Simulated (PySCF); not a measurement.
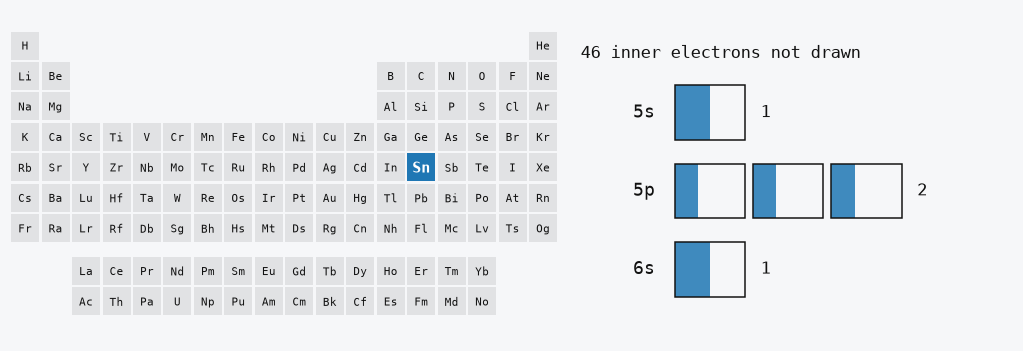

Fig. 1: Left, the place of tin in the periodic table; right, the outer shells of the nominal configuration: a box for each of the 2l + 1 orbitals, shaded by the share of the shell that is filled, with the electron count at the right.

## Atomic calculation for Sn

- system: Sn, configuration 1s2 2s2 2p6 3s2 3p6 3d10 4s2 4p6 4d10 5s1 5p2 6s1, multiplicity 5.
- method: unrestricted M06-2X, aug-cc-pVDZ-PP with ECP28, scalar-relativistic core potential (PySCF)

Input:
```python
from pyscf import gto, scf, dft, mp, cc
mol = gto.M(atom="Sn 0 0 0", charge=0, spin=4, symmetry="D2h",
            basis="aug-cc-pVDZ-PP",
            ecp="aug-cc-pVDZ-PP")
mf = dft.UKS(mol, xc="M062X")
mf.irrep_nelec = {'Ag': (5, 3), 'B1g': (1, 1), 'B2g': (1, 1), 'B3g': (1, 1), 'B1u': (2, 1), 'B2u': (2, 1), 'B3u': (1, 1)}
mf.kernel()
```

The script is an equivalent of what the driver set up; the driver started from orbitals of its own, so the log can be shorter than this script's would be, and it computed the properties (radii, ⟨L²⟩, response) afterwards. It held the occupations shell by shell, which the script's counts by irreducible representation don't always enforce.

Hardware: 1 CPU thread, shared host.

Log (extracts):
```
damping factor = 0
level_shift factor = 0
DIIS = <class 'pyscf.scf.diis.CDIIS'>
diis_start_cycle = 1
diis_space = 10
diis_damp = 0
SCF conv_tol = 1e-09
SCF conv_tol_grad = None
number electrons alpha = 13  beta = 9
XC functionals = M062X
    Y. Zhao and D. G. Truhlar.,  Theor. Chem. Acc. 120, 215 (2008)
    Y. Zhao and D. G. Truhlar.,  Theor. Chem. Acc. 120, 215 (2008)
cycle= 1 E= -213.823011569971  delta_E= -0.00485  |g|= 0.015  |ddm|=  0.4
cycle= 2 E= -213.823427202211  delta_E= -0.000416  |g|= 0.0047  |ddm|= 0.159
cycle= 3 E= -213.823495060366  delta_E= -6.79e-05  |g|= 0.00247  |ddm|= 0.0475
cycle= 4 E= -213.823512210075  delta_E= -1.71e-05  |g|= 0.00128  |ddm|= 0.0313
cycle= 5 E= -213.823516259411  delta_E= -4.05e-06  |g|= 0.0014  |ddm|= 0.0164
cycle= 6 E= -213.823516675537  delta_E= -4.16e-07  |g|= 0.000594  |ddm|= 0.00487
cycle= 7 E= -213.82351722282  delta_E= -5.47e-07  |g|= 0.000338  |ddm|= 0.0113
cycle= 8 E= -213.823517258687  delta_E= -3.59e-08  |g|= 0.000273  |ddm|= 0.000369
cycle= 9 E= -213.823517303436  delta_E= -4.47e-08  |g|= 0.000158  |ddm|= 0.000592
cycle= 10 E= -213.823517330834  delta_E= -2.74e-08  |g|= 5.56e-05  |ddm|= 0.000375
[... 81 cycles left out ...]
cycle= 42 E= -213.823516718904  delta_E= -2.16e-09  |g|= 0.000303  |ddm|= 1.38e-05
cycle= 43 E= -213.823516712426  delta_E= 6.48e-09  |g|= 4.1e-05  |ddm|= 8.01e-05
cycle= 44 E= -213.823516712377  delta_E= 4.91e-11  |g|= 4.15e-05  |ddm|= 4.3e-06
cycle= 45 E= -213.82351671207  delta_E= 3.07e-10  |g|= 4.31e-05  |ddm|= 1.47e-05
cycle= 46 E= -213.823516711866  delta_E= 2.04e-10  |g|= 5.52e-05  |ddm|= 7.03e-06
cycle= 47 E= -213.823516711578  delta_E= 2.88e-10  |g|= 7.78e-05  |ddm|= 7.32e-06
cycle= 48 E= -213.823516711557  delta_E= 2.15e-11  |g|= 7.91e-05  |ddm|= 3.44e-06
cycle= 49 E= -213.823516711593  delta_E= -3.64e-11  |g|= 7.68e-05  |ddm|= 2.75e-06
cycle= 50 E= -213.823516711718  delta_E= -1.25e-10  |g|= 6.62e-05  |ddm|= 7.98e-06
cycle= 51 E= -213.82351671
```

What the run reported:

```
                                                quantity                   value
                                                 outcome           not converged
total energy (valence electrons, under a core potential)     −213.823517 hartree
                                                    ⟨S²⟩                   6.000
                                                    ⟨L²⟩                    2.10
                                          SCF iterations                     170
                                                CPU time  15 s (integrals apart)
```

What went wrong:

The run did not meet its convergence test in 170 iterations, so its last values are not results. This is not the ground configuration of the species.
